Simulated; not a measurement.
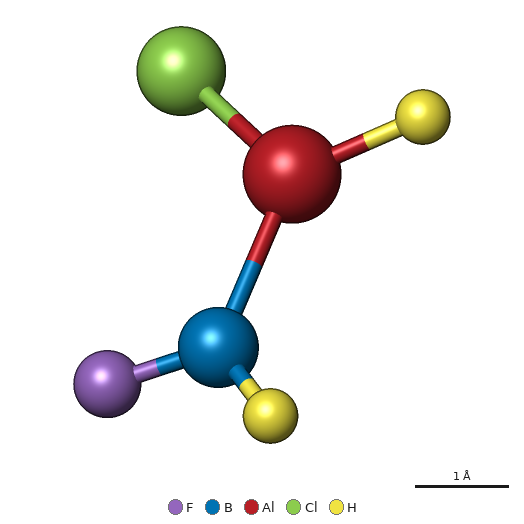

The picture shows a molecular structure as a ball-and-stick model. Every bond is drawn as one stick, whatever its order.

The computed structure is the end point of a PBE0-D4/def2-TZVP optimisation. No frequency run is at hand to confirm it as a minimum.

Describe the molecule.

Formula AlBClFH₂. As SMILES it reads `F[BH][AlH][Cl]`. Among its groups: B–H bond. This geometry has Cs symmetry. All atoms lie on one plane. Coordination: 1 B trigonal planar; 1 Al trigonal planar.

The parts below concern this one geometry. Atoms keep their numbers from picture to picture.

## Charges

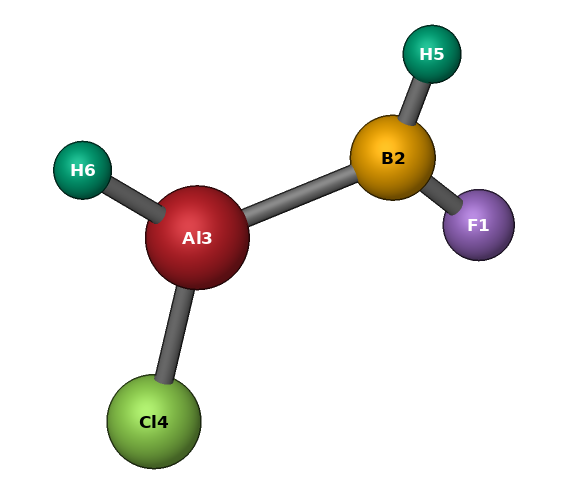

The questions are on Mulliken charges. No frequency run is at hand to confirm it as a minimum. Properties computed with RKS PBE0-D4/def2-TZVP.

Which atom carries the highest charge (most positive or least negative)?

Answer. Al3 (0.40 e).

And the lowest?

Answer. Cl4 (−0.27 e).

Give the Mulliken charges atom by atom.

```
atom  value (e)
  F1      −0.19
  B2       0.15
 Al3       0.40
 Cl4      −0.27
  H5       0.00
  H6      −0.09
```

## Electronic properties

No frequency run is at hand to confirm it as a minimum. Level of theory: RKS PBE0-D4/def2-TZVPP.

What does the calculation give?

- HOMO energy (Kohn–Sham orbital): −7.60 eV
- LUMO energy (Kohn–Sham orbital): −2.78 eV
- HOMO–LUMO gap: 4.82 eV

## Dipole moment

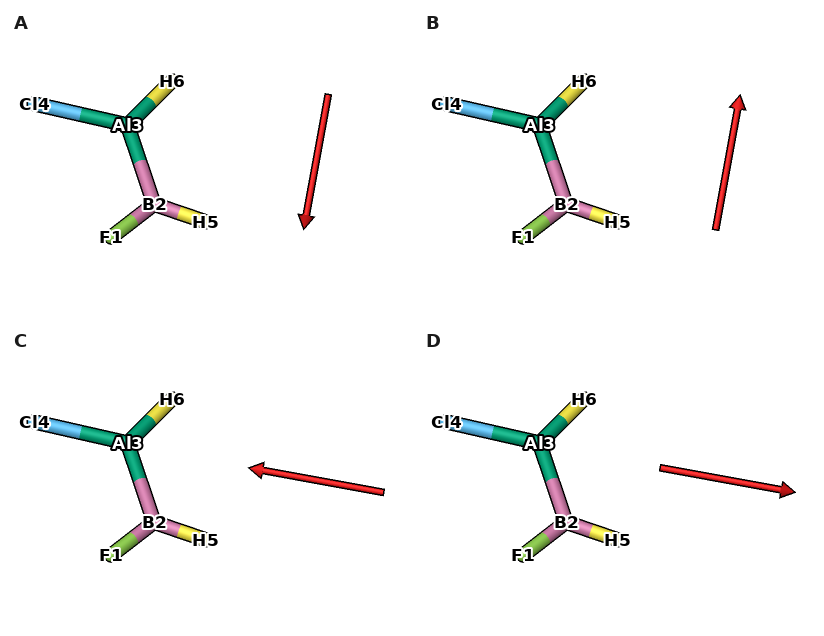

The same molecule four times, each with an arrow. No frequency run is at hand to confirm it as a minimum. Method: RKS PBE0-D4/def2-TZVP.

Which arrow points along the dipole moment, from the negative to the positive end?

Answer. D. The dipole moment is 1.81 D; it points from the side of Cl4 to the side of H5 (the outermost atoms at the two ends).

Mulliken values depend strongly on the basis set and can even reverse the polarity of a bond.

Wall time of the runs with 6 atoms in the input: PBE0-D4/def2-TZVPP, 2.2 s; PBE0-D4/def2-TZVP relaxation, 30 s. They ran on 2 threads of Arm Neoverse V2. Launch command: `dft run in.yaml --threads 2 --pin off --events-out ev --progress --plain --max-ram 4352MiB`. Each time covers all that its run computed. The hosts were shared with other jobs. The program was a development build.
